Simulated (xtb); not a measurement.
# C4H10S (charge +1): energy and gradient calculation

C4H10S, charge +1, multiplicity 4, SMILES CCC(C)[SH+], computed with GFN0-xTB (xtb 6.7.1).

The geometry is that of the parent species in another charge or spin state. The geometry comes from this level: GFN2-xTB.

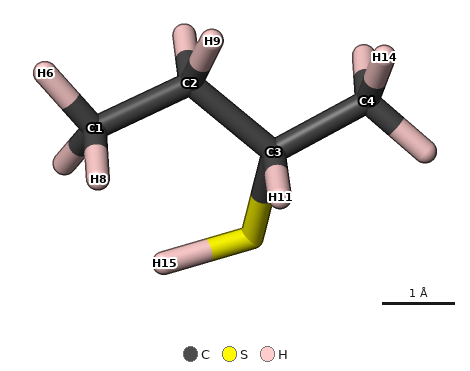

**Figure 1.** The structure (stick view, seen at a tilt; atoms are numbered from 1 in the order of the input).

### The input (struc.tmol)
```
$coord
     -0.857822277013      2.872875038224      2.051921317902  c
      0.914381779923      0.977725399620      0.847939009381  c
     -0.326450188029     -1.233518727849     -0.595509393653  c
      1.570305717780     -3.074848966424     -1.681289333080  c
     -2.590417674376     -0.315603160074     -2.991474249805  s
      0.250634375909      4.188332290837      3.184434184391  h
     -1.896434652368      3.984241869377      0.666487506894  h
     -2.184258838410      1.975444101639      3.345363261164  h
      2.097482614767      0.128199020295      2.309169735248  h
      2.164662378498      1.949441470164     -0.481917956302  h
     -1.514993434112     -2.225152511747      0.799184075365  h
      0.641070690518     -4.667699116871     -2.593252263563  h
      2.771661306989     -2.172296872041     -3.088020357512  h
      2.779976101937     -3.806305257482     -0.189558427561  h
     -3.819797902012      1.419165422333     -1.583458211608  h
$end
```

Hardware: 1 thread of Arm Neoverse V2, 128 GiB of memory available, shared host.

Command:
```bash
xtb struc.tmol --json --gfn 0 --grad --chrg 1 --uhf 3 --parallel 1 > run.log 2> xtb.err
```

### Log
```
* xtb version 6.7.1
   ID    Z sym.   atoms
    1    6 c      1-4
    2   16 s      5
    3    1 h      6-15

           -------------------------------------------------
          |                Calculation Setup                |
           -------------------------------------------------

          program call               : xtb struc.tmol --json --gfn 0 --grad --chrg 1 --uhf 3 --parallel 1
          coordinate file            : struc.tmol
          omp threads                :                     1

           -------------------------------------------------
          |                 G F N 0 - x T B                 |
           -------------------------------------------------

      * Hamiltonian:
        H0-scaling (s, p, d)           2.000000    2.486800    2.270000
        zeta-weighting                 1.000000
      * Dispersion:
        s8                             2.850000
        a1                             0.800000
        a2                             4.600000
        s9                             0.000000
      * Repulsion:
        kExp                           1.500000
        rExp                           1.000000
      * Coulomb:
        alpha                          0.000000
        third order                    atomic
        anisotropic                    false
      * Polar bond correction:
        rad-shift                      0.053700
        strength                      -0.012900
        en-exp                         3.484700
        en-scale                       0.509700

          ...................................................
          :                      SETUP                      :
          :.................................................:
          :  # basis functions                  46          :
          :  # atomic orbitals                  45          :
          :  # shells                           31          :
          :  # electrons                        31          :
          :  electronic temp.          300.0000000     K    :
          :  accuracy                    1.0000000          :
          :  -> integral cutoff          0.2500000E+02      :
          :  -> integral neglect         0.1000000E-07      :
          ...................................................
  Checking positiv definite overlap ...  done.

         #    Occupation            Energy/Eh            Energy/eV
      -------------------------------------------------------------
         1        2.0000           -0.7450807             -20.2747
       ...           ...                  ...                  ...
        11        2.0000           -0.5099019             -13.8751
        12        2.0000           -0.4977120             -13.5434
        13        2.0000           -0.4867398             -13.2449
        14        1.9997           -0.4797576             -13.0549
        15        1.0003           -0.4644537             -12.6384
        16        1.0000           -0.4002023             -10.8901
        17        1.0000           -0.2197282              -5.9791 (HOMO)
        18                         -0.1666364              -4.5344 (LUMO)
        19                         -0.1536633              -4.1814
        20                         -0.1390154              -3.7828
        21                         -0.1294276              -3.5219
        22                         -0.1193073              -3.2465
       ...                                ...                  ...
        45                          0.7418924              20.1879
      -------------------------------------------------------------
                  HL-Gap            0.0530918 Eh            1.4447 eV
             Fermi-level            0.0000000 Eh            0.0000 eV

 EHT (total)                   0 d,  0 h,  0 min,  0.003 sec
 EHT setup                      ...        0 min,  0.000 sec (  1.536%)
 Coordination number            ...        0 min,  0.000 sec (  0.840%)
 EEQ model density              ...        0 min,  0.000 sec (  1.200%)
 D4 Dispersion                  ...        0 min,  0.000 sec (  3.979%)
 Integral evaluation            ...        0 min,  0.001 sec ( 28.217%)
 Cholesky factorization         ...        0 min,  0.000 sec (  1.214%)
 Zeroth order Hamiltonian       ...        0 min,  0.000 sec ( 14.054%)
 Gradient calculation           ...        0 min,  0.001 sec ( 44.120%)

         :::::::::::::::::::::::::::::::::::::::::::::::::::::
         ::                     SUMMARY                     ::
         :::::::::::::::::::::::::::::::::::::::::::::::::::::
         :: total energy             -15.295957104671 Eh    ::
         :: gradient norm              0.130050917923 Eh/a0 ::
         :: HOMO-LUMO gap              1.444700929455 eV    ::
         ::.................................................::
         :: H0 energy                -16.845750188886 Eh    ::
         :: repulsion energy           0.225178951895 Eh    ::
         :: electrostat energy         1.328326088555 Eh    ::
         :: -> Gsolv                   0.000000000000 Eh    ::
         ::    -> Gsasa                0.000000000000 Eh    ::
         ::    -> Gshift               0.000000000000 Eh    ::
         :: dispersion energy         -0.003711956233 Eh    ::
         :: short-range corr.          0.000000000000 Eh    ::
         :: add. restraining           0.000000000000 Eh    ::
         :: total charge               1.000000000000 e     ::
         :::::::::::::::::::::::::::::::::::::::::::::::::::::

           -------------------------------------------------
          |                Property Printout                |
           -------------------------------------------------

    * Orbital Energies and Occupations

         #    Occupation            Energy/Eh            Energy/eV
      -------------------------------------------------------------
         1        2.0000           -0.7450807             -20.2747
       ...           ...                  ...                  ...
         5        2.0000           -0.5912847             -16.0897
         6        2.0000           -0.5598155             -15.2334
         7        2.0000           -0.5496098             -14.9556
         8        2.0000           -0.5407874             -14.7156
         9        2.0000           -0.5341325             -14.5345
        10        2.0000           -0.5130385             -13.9605
        11        2.0000           -0.5099019             -13.8751
        12        2.0000           -0.4977120             -13.5434
        13        2.0000           -0.4867398             -13.2449
        14        1.9997           -0.4797576             -13.0549
        15        1.0003           -0.4644537             -12.6384
        16        1.0000           -0.4002023             -10.8901
        17        1.0000           -0.2197282              -5.9791 (HOMO)
        18                         -0.1666364              -4.5344 (LUMO)
        19                         -0.1536633              -4.1814
        20                         -0.1390154              -3.7828
        21                         -0.1294276              -3.5219
        22                         -0.1193073              -3.2465
        23                         -0.1005887              -2.7372
        24                         -0.0942262              -2.5640
        25                         -0.0863964              -2.3510
        26                         -0.0755792              -2.0566
        27                         -0.0665837              -1.8118
        28                         -0.0540283              -1.4702
       ...                                ...                  ...
        45                          0.7418924              20.1879
      -------------------------------------------------------------
                  HL-Gap            0.0530918 Eh            1.4447 eV
             Fermi-level            0.0000000 Eh            0.0000 eV

     #   Z          covCN         q      C6AA      α(0)
     1   6          3.751    -0.406    32.904     8.279
     2   6          3.815    -0.147    26.106     7.361
     3   6          3.843     0.001    23.001     6.906
     4   6          3.798    -0.421    33.296     8.316
     5  16          1.955     0.078   135.402    19.619
     6   1          0.925     0.229     0.961     1.533
     7   1          0.925     0.205     1.076     1.622
     8   1          0.925     0.214     1.032     1.588
     9   1          0.924     0.163     1.307     1.788
    10   1          0.924     0.168     1.277     1.767
    11   1          0.924     0.136     1.493     1.911
    12   1          0.925     0.231     0.957     1.529
    13   1          0.925     0.220     1.002     1.565
    14   1          0.925     0.215     1.026     1.584
    15   1          0.922     0.115     1.658     2.014

 Mol. C6AA /au·bohr⁶  :       1915.003063
 Mol. C8AA /au·bohr⁸  :      54573.231686
 Mol. α(0) /au        :         67.382825

Wiberg/Mayer (AO) data.
largest (>0.10) Wiberg bond orders for each atom

 ---------------------------------------------------------------------------
     #   Z sym  total        # sym  WBO       # sym  WBO       # sym  WBO
 ---------------------------------------------------------------------------
     1   6      3.979 --     2      1.033     8      0.980     6      0.967
                             7      0.966
     2   6      3.965 --     1      1.033    10      0.963     3      0.946
                             9      0.902     5      0.105
     3   6      3.751 --     4      1.048     2      0.946    11      0.895
                             5      0.702
     4   6      3.977 --     3      1.048    12      0.965    13      0.964
                            14      0.934
     5  16      1.993 --    15      0.904     3      0.702     2      0.105
     6   1      0.985 --     1      0.967
     7   1      1.020 --     1      0.966
     8   1      0.989 --     1      0.980
     9   1      0.977 --     2      0.902
    10   1      0.986 --     2      0.963
    11   1      0.983 --     3      0.895
    12   1      1.007 --     4      0.965
    13   1      0.989 --     4      0.964
    14   1      0.983 --     4      0.934
    15   1      0.993 --     5      0.904
 ---------------------------------------------------------------------------

Topologies differ in total number of bonds
Writing topology from bond orders to xtbtopo.mol

 dipole moment from electron density (au)
     X       Y       Z
  -0.8830  -0.5060  -0.8182  total (Debye):    3.319

           -------------------------------------------------
          | TOTAL ENERGY              -15.295957104671 Eh   |
          | GRADIENT NORM               0.130050917923 Eh/α |
          | HOMO-LUMO GAP               1.444700929455 eV   |
           -------------------------------------------------

------------------------------------------------------------------------
------------------------------------------------------------------------
 total:
 *  cpu-time:     0 d,  0 h,  0 min,  0.010 sec
 * ratio c/w:     0.999 speedup
 SCF:
 *  cpu-time:     0 d,  0 h,  0 min,  0.003 sec
 * ratio c/w:     1.000 speedup
```

### Standard error
```
normal termination of xtb
```

### Results in brief

```json
{"quantity": "outcome", "value": "converged"}
{"quantity": "electrons treated", "value": "31"}
{"quantity": "total energy", "value": "−15.295957 hartree"}
{"quantity": "dispersion energy", "value": "−0.003712 hartree"}
{"quantity": "basis functions", "value": "46"}
{"quantity": "largest force", "value": "4.559 eV/Å"}
{"quantity": "peak memory", "value": "0.07 GiB"}
```
